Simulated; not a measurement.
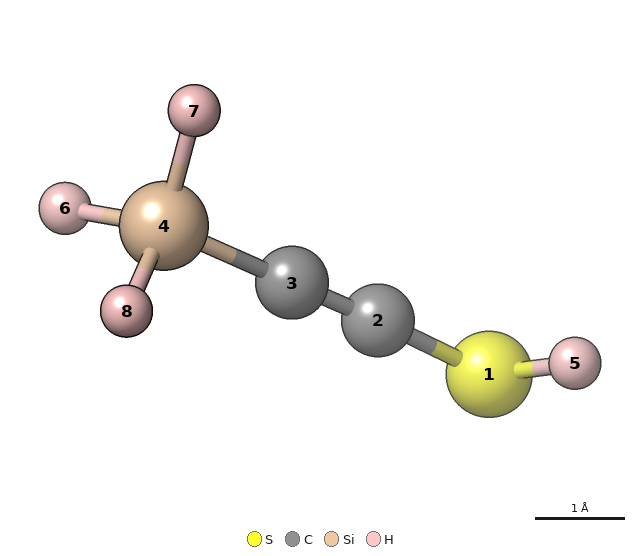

Orthographic view. Atoms fade into the background with distance from the viewer. The computed structure is the end point of a PBE0-D4/def2-TZVP optimisation. No frequency run is at hand to confirm it as a minimum.

Give the distance matrix in Å.

```tsv
atom	S1	C2	C3	Si4	H5	H6	H7	H8
S1	0.00							
C2	1.68	0.00						
C3	2.89	1.21	0.00					
Si4	4.70	3.03	1.82	0.00				
H5	1.35	2.27	3.37	5.11	0.00			
H6	5.33	3.78	2.69	1.48	6.02	0.00		
H7	5.41	3.79	2.70	1.48	5.57	2.43	0.00	
H8	5.41	3.81	2.72	1.48	5.69	2.42	2.42	0.00
```

Time and hardware: the PBE0-D4/def2-TZVP run behind this (8 atoms in its input) took 21 s (wall time) on 2 threads of Intel Xeon Platinum 8488C. The host was shared, so the time is rough. The program was a development build.
